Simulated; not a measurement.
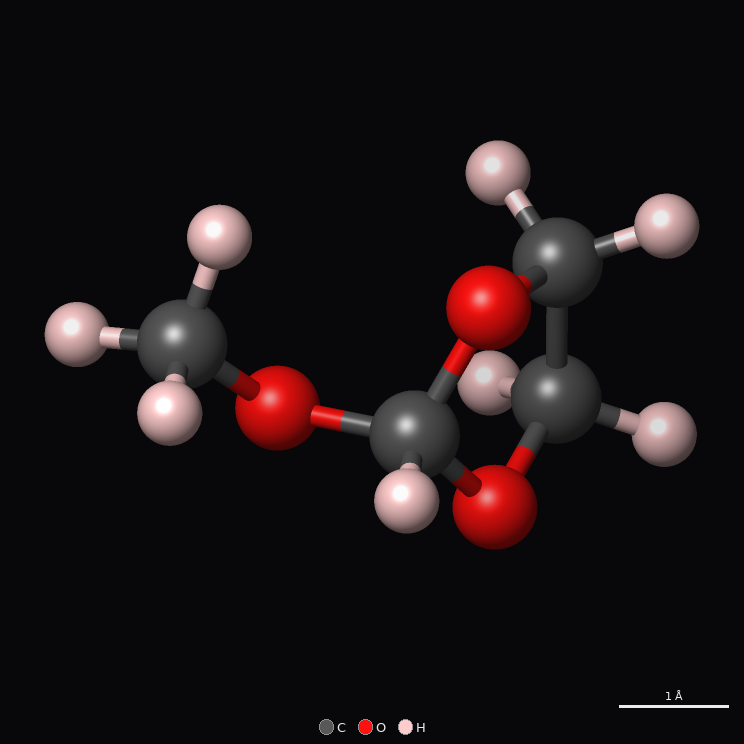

The picture shows the input geometry.

Input file:

```yaml
crystal:
  periodic: [false, false, false]
  atoms:
    - {symbol: C, position_ang: [0.466009, -1.427494, 1.735019]}
    - {symbol: O, position_ang: [-0.169650, -1.204268, 0.498149]}
    - {symbol: C, position_ang: [0.611447, -0.476472, -0.394228]}
    - {symbol: O, position_ang: [0.813469, 0.833617, 0.037234]}
    - {symbol: C, position_ang: [-0.309130, 1.581776, -0.406531]}
    - {symbol: C, position_ang: [-0.942461, 0.699076, -1.492646]}
    - {symbol: O, position_ang: [-0.056655, -0.406013, -1.594335]}
    - {symbol: H, position_ang: [-0.198704, -2.055788, 2.326337]}
    - {symbol: H, position_ang: [1.421771, -1.951093, 1.599985]}
    - {symbol: H, position_ang: [0.651459, -0.489783, 2.267894]}
    - {symbol: H, position_ang: [1.591117, -0.949354, -0.531370]}
    - {symbol: H, position_ang: [0.053881, 2.537415, -0.787962]}
    - {symbol: H, position_ang: [-1.001270, 1.765918, 0.419557]}
    - {symbol: H, position_ang: [-0.989166, 1.182115, -2.469071]}
    - {symbol: H, position_ang: [-1.942106, 0.360349, -1.208041]}
basis:
  gaussian: {orbitals: def2-SVP}
hamiltonian: {xc: {name: revPBE}, dispersion: d3bjatm}
md: {timestep: 1 fs, n_steps: 20, ensemble: nvt_langevin, temperature: 300, initial_velocities: maxwell_boltzmann, friction: 0.01, seed: 344}
```

It was started with:

```sh
dft run in.yaml --threads 2 --pin off --events-out ev --progress --plain --max-ram 22528MiB --backend cpu
```

What the program printed (its end):

```
mean field -10407.38442261 eV, -382.4643231522 hartree, gradient 2.4e-5 eV, S^2 0.000000; 1 other end points of the search recorded, 0 dependent functions left out
the calculation of the forces begins
reference -10407.38446690 eV, -382.4643247800 hartree; 28, 28 occupied and 110, 110 virtual orbitals, 1525 factors
md step    20: t =    20.00 fs  T =   172.9 K  F+E_penalty+E_count = -10408.13211113 eV  E_kin = 0.335162 eV  (31 SCF iters, 3 dispersion substeps)
Total energy: -10408.13215542 eV, -382.4918018265 hartree
Atom 0 at     0.355230    -1.581155     1.756158 Å, force    -1.008400     1.490080    -0.179796 eV/Å
Atom 1 at    -0.110942    -1.256519     0.429428 Å, force    -0.702832    -0.396041     0.396118 eV/Å
Atom 2 at     0.657455    -0.431063    -0.439894 Å, force    -1.387885     0.272035     0.665232 eV/Å
Atom 3 at     0.828186     0.897379     0.083165 Å, force    -0.223024    -0.562518    -0.712226 eV/Å
Atom 4 at    -0.304354     1.661537    -0.400765 Å, force     0.315481     0.347213     0.076658 eV/Å
Atom 5 at    -1.018309     0.703382    -1.436995 Å, force     2.060586     1.024594    -0.612320 eV/Å
Atom 6 at    -0.038507    -0.343738    -1.648743 Å, force    -0.271464     0.516074     0.652419 eV/Å
Atom 7 at    -0.475142    -1.954409     2.428707 Å, force     0.090186     0.360198    -0.831669 eV/Å
Atom 8 at     1.090606    -2.363422     1.765313 Å, force     1.159863    -0.861621    -0.194359 eV/Å
Atom 9 at     0.748151    -0.650604     2.215486 Å, force     0.223113    -0.098720     0.232909 eV/Å
Atom 10 at     1.583079    -0.912392    -0.659684 Å, force     1.750226    -0.330166    -0.063339 eV/Å
Atom 11 at     0.047726     2.708012    -0.727496 Å, force    -0.132404    -1.273795    -0.336426 eV/Å
Atom 12 at    -0.958515     1.898965     0.443376 Å, force    -0.539546    -0.121504     0.473592 eV/Å
Atom 13 at    -1.127210     1.198417    -2.419614 Å, force    -0.344623     0.009503    -0.022601 eV/Å
Atom 14 at    -1.948149     0.304005    -1.074394 Å, force    -0.989278    -0.375331     0.455808 eV/Å
Dipole moment:    -0.130336     0.192036     0.166042 e Å
```

Self-consistency was reached.

Run time: the run behind this (15 atoms in its input) took 64 s (wall time) on 2 threads of AMD EPYC 7R13. The host was shared, so the time is rough. The program was a development build.
